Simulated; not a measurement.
# In3SbAs2: single-point calculation

The run: single-point calculation of In3SbAs2 (Imm2, 6 atoms in the cell). Method and program: DFT, HSE06, plane waves, PAW (unnamed code).

The structure was built on a prototype by a generator; it need not be a known phase. The run did not end well. The geometry comes from this level: r2SCAN. Figures and captions count atoms from 1; the log counts them from 0 in places.

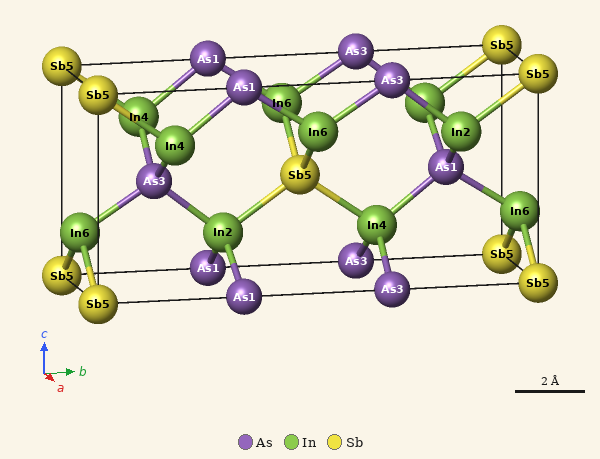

*The input geometry (ball-and-stick view of the cell 2 times as large as that of the calculation, set on its symmetry axes, seen slightly off an axis; atoms are numbered from 1 in the order of the input).*

Near neighbours in the crystal (not all of them lie inside the picture): As has 4 In at 2.65 to 2.67 Å; In has 3 As at 2.65 to 2.67 Å and 1 Sb at 2.83 Å; Sb has 4 In at 2.80 to 2.83 Å; In has 2 As at 2.65 Å and 2 Sb at 2.80 Å.

Input:
```yaml
crystal:
  lattice:
    - [-2.2137428123, 6.640599904, 3.1259823306]
    - [2.2137428123, -6.640599904, 3.1259823306]
    - [2.2137428123, 6.640599904, -3.1259823306]
  atoms:
    - { symbol: As, position: [0.3324505953, 0.0007186209, 0.3317319743] }
    - { symbol: In, position: [0.5645207671, 0.7392722357, 0.8252485314] }
    - { symbol: As, position: [0.6689866466, 0.0007186209, 0.6682680257] }
    - { symbol: In, position: [0.9140237043, 0.7392722357, 0.1747514686] }
    - { symbol: Sb, position: [-0.0020519379, -0.0020519379, 0.0] }
    - { symbol: In, position: [0.2720702246, 0.7720702246, 0.5] }
kpoints:
  mp_grid: { grid: [4, 4, 4] }
hamiltonian:
  xc: hse06
scf:
  occupations: { method: fermi_dirac, width: 0.02 }
  n_extra_bands: 5
output:
  forces: true
  stress: true
  eigenvalues: true
```

Hardware: 4 threads of Arm Neoverse N1, 98 GiB of memory available, shared host.

Launch command:
```bash
dft run input.yaml --threads 4 --pin off --max-ram 4608MiB --backend cpu --events-out ev --progress --plain --runs-dir out
```

What the program printed:
```
Warning: output.stress: scf.convergence.dr2_threshold = 1e-7 eV (the SCF's general default) is looser than the 6e-10 eV advised for a printed stress (1e-10 eV for each atom of the cell: 6). What an SCF threshold leaves in a stress goes as its square root, and in the free energy as the threshold itself, and one threshold admits the most on a small cell: of the crystals measured, under no hybrid functional and no lock of the moments, on runs that ended without the residual-converged pass, on stresses that held no estimate of that error, the worst erred by over 100 MPa in a component at 1e-7 eV an atom and by under 5 at 1e-10. Set scf.convergence.dr2_threshold to 6e-10 eV or tighter. The threshold is an SCF's pass mark: one that does not reach it within its budget of iterations ends unconverged, or closes short of it on a stop that the run arms, and scf.convergence.dr2_threshold's page says what that costs each kind of run
Warning: output.stress: scf.exx.energy_threshold = 1e-6 eV is looser than the 6e-8 eV advised for a stress under a hybrid functional (1e-8 eV for each atom of the cell: 6). Every SCF of the exchange loop can meet its threshold on dr2 while the loop round them stops early: no threshold on dr2 bounds what that leaves in the stress. Set scf.exx.energy_threshold to 6e-8 eV or tighter. The threshold is the loop's pass mark: a loop that does not reach it within its budget of cycles ends unconverged, and scf.exx.energy_threshold's page has the law
basis.fft_grid_basis auto: the FFT boxes are laid along the combinations [[1, 1, 0], [0, 1, 1], [0, 0, 1]] of the cell's own vectors, 6.252, 4.427 and 7.666 Å long. The dense box has 45×30×54 points. Along the cell's own vectors, as sized, it would have 54×54×54, 2.16 times as many. Of the 4 symmetry operations that the crystal satisfies within crystal.symmetry.tolerance (time reversal apart; of a slab, those that keep its plane) the dense box along the cell's own vectors carries 4, and the one as laid loses 3 of those. basis.fft_grid_basis: typed keeps the cell's own vectors: state it where this run's energies or levels are differenced outside the engine with another run's, or held beside a run that keeps those vectors.
scf.n_extra_bands = 5 over 42 filled bands (N_el = 84.0): the run solves 47 bands
Engine: dft, aarch64-unknown-linux-gnu
Pseudopotentials: kind: paw
Pseudopotential: As, paw, valence charge 15, recommended cutoff 420 eV (normal), As.paw
Pseudopotential: In, paw, valence charge 13, recommended cutoff 420 eV (normal), In.paw
Pseudopotential: Sb, paw, valence charge 15, recommended cutoff 420 eV (normal), Sb.paw
Functional definition: HSE06
  parameter a = 0.25
  parameter omega = 0.11/bohr
  exchange = pbe_x - a*pbe_x_sr(omega) + a*exact_x_sr(omega)
  correlation = pbe_c
Crystal: 6 atoms, lattice volume = 183.815 Å³
Basis set: ecut = 420 eV, 3635 PW (Γ), FFT grids on a1+a2, a2+a3, a3, exchange–correlation on 90×60×108 points (8 copies of the dense FFT grid, shifted against one another)
Bands: 47, of which v1, the nominal top of the filled ones, is band 42 counted from 1 (41 counted from 0)
Symmetry: 4 space group operations
Space group: Imm2 (ITA 44), of the structure as read, at distance tolerance 5.7e-5 Å
k-points: 18 of 64 (time reversal used)
Non-local potential: As, projectors of the file, l = 0: 2, l = 1: 2, l = 2: 3, l = 3: 1
Non-local potential: In, projectors of the file, l = 0: 2, l = 1: 2, l = 2: 2, l = 3: 2
Non-local potential: Sb, projectors of the file, l = 0: 2, l = 1: 2, l = 2: 2, l = 3: 2
PAW form: soft (Blöchl's): semilocal exchange-correlation on the pseudo side does not see the compensation charge
PAW frozen core: As, regenerated for the run's functional, and the local potential with it (the file was generated under x = pbe(κ = 0.804, μ = 0.2195149727645171), c = pbe(β = 0.06672455060314922))
PAW frozen core: In, regenerated for the run's functional, and the local potential with it (the file was generated under x = pbe(κ = 0.804, μ = 0.2195149727645171), c = pbe(β = 0.06672455060314922))
PAW frozen core: Sb, regenerated for the run's functional, and the local potential with it (the file was generated under x = pbe(κ = 0.804, μ = 0.2195149727645171), c = pbe(β = 0.06672455060314922))
PAW one-centre angular grid: As, 590 points (default); XC on 64 Gauss nodes
PAW one-centre angular grid: In, 590 points (default); XC on 64 Gauss nodes
PAW one-centre angular grid: Sb, 590 points (default); XC on 64 Gauss nodes
Initial density: superposition of atomic densities (neutral atoms: chi_scale 0, normalization atom), corrected by the library's trained network
Initial wavefunctions: pseudopotential atomic-orbital guess
Functional: x = pbe(κ = 0.804, μ = 0.2195149727645171), c = pbe(β = 0.06672455060314922), warm-up for x = pbe(κ = 0.804, μ = 0.2195149727645171) + 0.25 (exact − pbe) at short range (hse, ω = 0.20786987370883472 Å⁻¹), c = pbe(β = 0.06672455060314922); HSE06 as pw.x's `hse` composes it (authors' and Libxc's form: `xc: wpbeh`)
SCF iter   1: F=—  HF=-32991.352285 eV  |F-HF|=—  |Δ(HF+E_count)|=         —  Δρ=2.27e-3  dr2=2.12e-2  ethr=1.77e-3  ⟨swp⟩=7.8  Hψ=3503  notcnv=1
preconditioner: auto → none  [insulator: Δε(μ)=0.072 eV  Ē_g=12.705 eV  σ=0.020 eV  W_gap=0.70  n_scr=38 (ndim 8)  ℏωp=20.1 eV  f_vac=0.112  D(μ)=0.57/eV (n_scr^D=0)]
SCF iter   2: F=—  HF=-32991.348407 eV  |F-HF|=—  |Δ(HF+E_count)|=   3.88e-3  Δρ=7.44e-4  dr2=2.20e-3  ethr=2.53e-5  ⟨swp⟩=6.3  Hψ=2626  notcnv=0  defer=16
SCF iter   3: F=—  HF=-32991.348159 eV  |F-HF|=—  |Δ(HF+E_count)|=   2.48e-4  Δρ=3.19e-4  dr2=3.73e-4  ethr=2.62e-6  ⟨swp⟩=4.6  Hψ=2608  notcnv=0  defer=7
SCF iter   4: F=—  HF=-32991.348235 eV  |F-HF|=—  |Δ(HF+E_count)|=   7.64e-5  Δρ=1.61e-4  dr2=1.15e-4  ethr=4.44e-7  ⟨swp⟩=4.6  Hψ=1970  notcnv=0  defer=4
iter 5 solved again at ethr=3.77e-9 eV; its pass at ethr=1.37e-7 eV (dr2=3.16e-6 eV) is discarded
SCF iter   5: F=—  HF=-32991.348260 eV  |F-HF|=—  |Δ(HF+E_count)|=   2.52e-5  Δρ=4.51e-5  dr2=3.00e-6  ethr=3.77e-9  ⟨swp⟩=4.9  Hψ=4399  notcnv=0  defer=1
SCF iter   6: F=—  HF=-32991.348267 eV  |F-HF|=—  |Δ(HF+E_count)|=   7.09e-6  Δρ=1.54e-5  dr2=3.95e-7  ethr=3.57e-9  ⟨swp⟩=3.7  Hψ=1908  notcnv=0  defer=1
SCF iter   7: F=—  HF=-32991.348268 eV  |F-HF|=—  |Δ(HF+E_count)|=   8.48e-7  Δρ=4.57e-6  dr2=7.01e-8  ethr=4.70e-10  ⟨swp⟩=4.2  Hψ=2087  notcnv=0  defer=1
SCF iter   8: F=—  HF=-32991.348268 eV  |F-HF|=—  |Δ(HF+E_count)|=   7.42e-8  Δρ=1.27e-6  dr2=4.03e-9  ethr=8.35e-11  ⟨swp⟩=4.2  Hψ=1976  notcnv=0  defer=1
SCF iter   9: F=-32991.348268 eV  HF=-32991.348268 eV  |F-HF|=6.26e-10  |Δ(HF+E_count)|=   7.28e-9  Δρ=5.37e-7  dr2=4.19e-10  ethr=4.79e-12  ⟨swp⟩=4.4  Hψ=2647  notcnv=0  defer=1
SCF 1 converged in 9 iterations: F = -32991.348268 eV  dr2 = 4.19e-10
  greatest PAW one-centre occupation: 0.999 electrons in one spin orbital (limit 2), on the As atom at site 0 (counted from 0), in its partial waves of l = 2
Initial density: handed on by an earlier stage of this run
Initial wavefunctions: those handed on with the density
Functional: x = pbe(κ = 0.804, μ = 0.2195149727645171) + 0.25 (exact − pbe) at short range (hse, ω = 0.20786987370883472 Å⁻¹), c = pbe(β = 0.06672455060314922); HSE06 as pw.x's `hse` composes it (authors' and Libxc's form: `xc: wpbeh`)
Exchange kernel: α = 0.2500, screened, ω = 0.2079 Å⁻¹, Wigner–Seitz truncation, v(0) = 1045.1315 eV·Å³, q-mesh 4×4×4, nearest image of the exchange supercell L = 17.71 Å, pair-density grid 40×30×45, without the augmentation charges, whose exchange is taken in its separable form by FFT convolution over the k-point mesh (the finest that the files' search goes to), smooth part of the exact exchange by density-matrix convolution
Frozen-core exchange: fock
iter 1 solved again at ethr=3.38e-5 eV; its pass at ethr=1.00e-1 eV (dr2=2.84e-2 eV) is discarded
SCF iter   1: F=—  HF=-33010.077187 eV  |F-HF|=—  |Δ(HF+E_count)|=         —  Δρ=5.84e-3  dr2=3.46e-2  ethr=3.38e-5  ⟨swp⟩=5.6  Hψ=5066  notcnv=0
preconditioner: auto → none  [insulator: Δε(μ)=0.044 eV  Ē_g=14.529 eV  σ=0.020 eV  W_gap=0.50  n_scr=38 (ndim 8)  ℏωp=20.1 eV  f_vac=0.104  D(μ)=0.61/eV (n_scr^D=0)]
SCF iter   2: F=—  HF=-33010.058679 eV  |F-HF|=—  |Δ(HF+E_count)|=   1.85e-2  Δρ=2.14e-3  dr2=6.81e-3  ethr=3.38e-5  ⟨swp⟩=3.0  Hψ=2416  notcnv=0
preconditioner: auto → Kerker (q_TF=auto, 2.394 Å⁻¹)  [metal: Δε(μ)=0.031 eV  Ē_g=14.498 eV  σ=0.020 eV  W_gap=0.37  n_scr=38 (ndim 8)  ℏωp=20.1 eV  f_vac=0.104  D(μ)=0.71/eV (n_scr^D=0)]
SCF iter   3: F=—  HF=-33010.058505 eV  |F-HF|=—  |Δ(HF+E_count)|=   1.74e-4  Δρ=9.41e-4  dr2=4.71e-3  ethr=4.37e-6  ⟨swp⟩=2.1  Hψ=1610  notcnv=0
SCF iter   4: F=—  HF=-33010.084416 eV  |F-HF|=—  |Δ(HF+E_count)|=   2.59e-2  Δρ=8.83e-4  dr2=1.03e-3  ethr=1.01e-6  ⟨swp⟩=5.1  Hψ=3387  notcnv=0  defer=1
SCF iter   5: F=—  HF=-33010.084184 eV  |F-HF|=—  |Δ(HF+E_count)|=   2.31e-4  Δρ=1.58e-4  dr2=1.89e-4  ethr=1.01e-6  ⟨swp⟩=2.1  Hψ=1605  notcnv=0
SCF iter   6: F=—  HF=-33010.084902 eV  |F-HF|=—  |Δ(HF+E_count)|=   7.17e-4  Δρ=1.29e-4  dr2=3.18e-5  ethr=8.20e-8  ⟨swp⟩=5.4  Hψ=2532  notcnv=0
SCF iter   7: F=-33010.084896 eV  HF=-33010.084895 eV  |F-HF|=1.27e-7  |Δ(HF+E_count)|=   6.39e-6  Δρ=1.51e-5  dr2=2.81e-6  ethr=3.03e-8  ⟨swp⟩=3.4  Hψ=1777  notcnv=0
SCF 2 stopped early in 7 iterations: F = -33010.084896 eV  dr2 = 2.81e-6
  Residual-converged pass: ⟨swp⟩=5.0  Hψ=2807  notcnv=0  max |occ|·‖R‖ = 6.4e-6 eV (tolerance 6.7e-6 eV)  dr2=2.81e-6  dr2_onsite=9.28e-8  max |Δocc| = 1.2e-9
hybrid outer 1: dexx = +3.091e-2 eV, tail = 1.56e-4 eV
Exchange kernel: α = 0.2500, screened, ω = 0.2079 Å⁻¹, Wigner–Seitz truncation, v(0) = 1045.1315 eV·Å³, q-mesh 4×4×4, nearest image of the exchange supercell L = 17.71 Å, pair-density grid 40×30×45, without the augmentation charges, whose exchange is taken in its separable form by FFT convolution over the k-point mesh (the finest that the files' search goes to), smooth part of the exact exchange by density-matrix convolution
Frozen-core exchange: fock
SCF iter   1: F=—  HF=-33010.085071 eV  |F-HF|=—  |Δ(HF+E_count)|=         —  Δρ=4.59e-5  dr2=2.45e-6  ethr=9.28e-7  ⟨swp⟩=6.3  Hψ=1881  notcnv=0
preconditioner: auto → none  [insulator: Δε(μ)=0.155 eV  Ē_g=14.523 eV  σ=0.020 eV  W_gap=0.96  n_scr=38 (ndim 8)  ℏωp=20.1 eV  f_vac=0.105  D(μ)=0.06/eV (n_scr^D=0)]
SCF iter   2: F=—  HF=-33010.085077 eV  |F-HF|=—  |Δ(HF+E_count)|=   5.76e-6  Δρ=3.24e-5  dr2=1.48e-6  ethr=2.60e-9  ⟨swp⟩=5.4  Hψ=3087  notcnv=0  defer=1
SCF iter   3: F=—  HF=-33010.085077 eV  |F-HF|=—  |Δ(HF+E_count)|=   2.85e-7  Δρ=1.18e-5  dr2=2.58e-7  ethr=1.63e-9  ⟨swp⟩=3.1  Hψ=1701  notcnv=0
SCF iter   4: F=—  HF=-33010.085077 eV  |F-HF|=—  |Δ(HF+E_count)|=   4.69e-7  Δρ=4.93e-6  dr2=8.61e-8  ethr=2.53e-10  ⟨swp⟩=5.0  Hψ=2379  notcnv=0  defer=6
SCF iter   5: F=—  HF=-33010.085077 eV  |F-HF|=—  |Δ(HF+E_count)|=   2.27e-8  Δρ=1.71e-6  dr2=2.42e-8  ethr=9.86e-11  ⟨swp⟩=4.2  Hψ=2268  notcnv=0  defer=1
SCF iter   6: F=—  HF=-33010.085077 eV  |F-HF|=—  |Δ(HF+E_count)|=   6.21e-9  Δρ=4.25e-7  dr2=1.20e-9  ethr=2.50e-11  ⟨swp⟩=4.0  Hψ=1865  notcnv=0
SCF iter   7: F=—  HF=-33010.085077 eV  |F-HF|=—  |Δ(HF+E_count)|=   9.36e-9  Δρ=3.97e-7  dr2=5.75e-10  ethr=1.12e-12 (applied; sched 1.00e-12)  ⟨swp⟩=5.3  Hψ=2799  notcnv=0
SCF iter   8: F=-33010.085077 eV  HF=-33010.085077 eV  |F-HF|=8.73e-11  |Δ(HF+E_count)|=  5.17e-10  Δρ=1.85e-7  dr2=1.05e-10  ethr=1.00e-12  ⟨swp⟩=4.3  Hψ=1741  notcnv=0
SCF 3 converged in 8 iterations: F = -33010.085077 eV  dr2 = 1.05e-10
  Residual-converged pass: ⟨swp⟩=3.8  Hψ=2295  notcnv=0  max |occ|·‖R‖ = 2.6e-7 eV (tolerance 2.7e-7 eV)  dr2=1.04e-10  dr2_onsite=7.06e-12  max |Δocc| = 3.8e-14
```

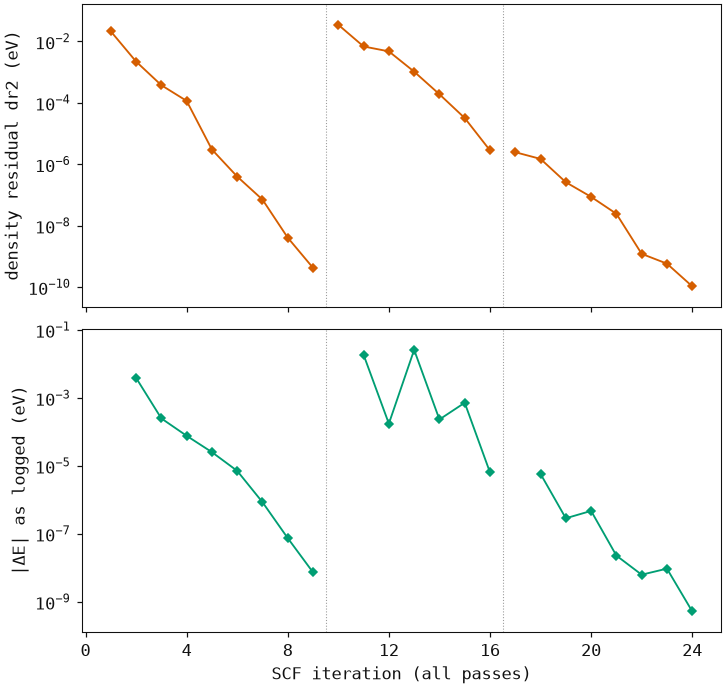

*Convergence of the self-consistent field: density residual dr2 and size of the energy change against the SCF iteration. The run starts with a semilocal functional; after that each stretch between dotted lines is one SCF of the hybrid functional between two exact rebuilds of the exchange operator by the outer loop. Early passes are stopped at a loose threshold.*

The passes take 9, 7 and 8 iterations.

```
hybrid outer 2: dexx = +2.742e-6 eV, tail = 5.42e-8 eV, Δε = 3.53e-3 eV (about 1.14e-4 eV left of the loop's levels), ΔF = 7.87e-4 eV/Å (tail 3.46e-4)
```

Outcome:

- outcome: stopped at the time limit
- space group (tolerance 0.01 Å): Imm2 (44)
- wall time: 2.7 min (CPU time 10 min)
- peak memory: 3.1 GiB

The run was cut off by its time limit, so the output is incomplete. Warnings of the run: the exchange loop's threshold is looser than advised for the stress; the SCF threshold is looser than advised for the printed stress.
